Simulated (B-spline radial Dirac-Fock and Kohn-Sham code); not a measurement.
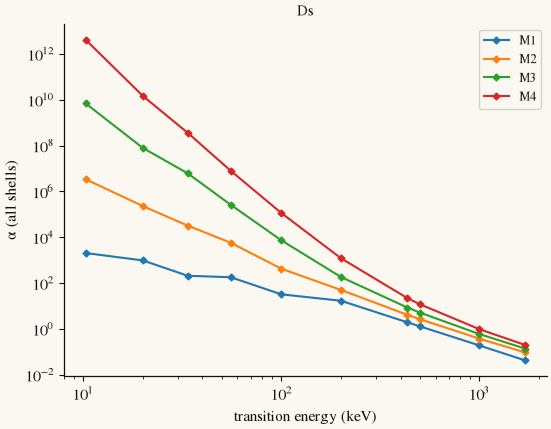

Total internal conversion coefficients against transition energy, at the marked points and joined by straight lines (also across edges). The total sums all shells and leaves out internal pair formation. It refers to darmstadtium (Z = 110). Method: a Dirac–Hartree–Slater potential of the neutral atom, no hole, surface-current nucleus (computed with a B-spline radial atomic code).

**Above what energy does an M1 transition emit more photons than conversion electrons?**

Between 502 and 1000 keV, where α drops through 1.
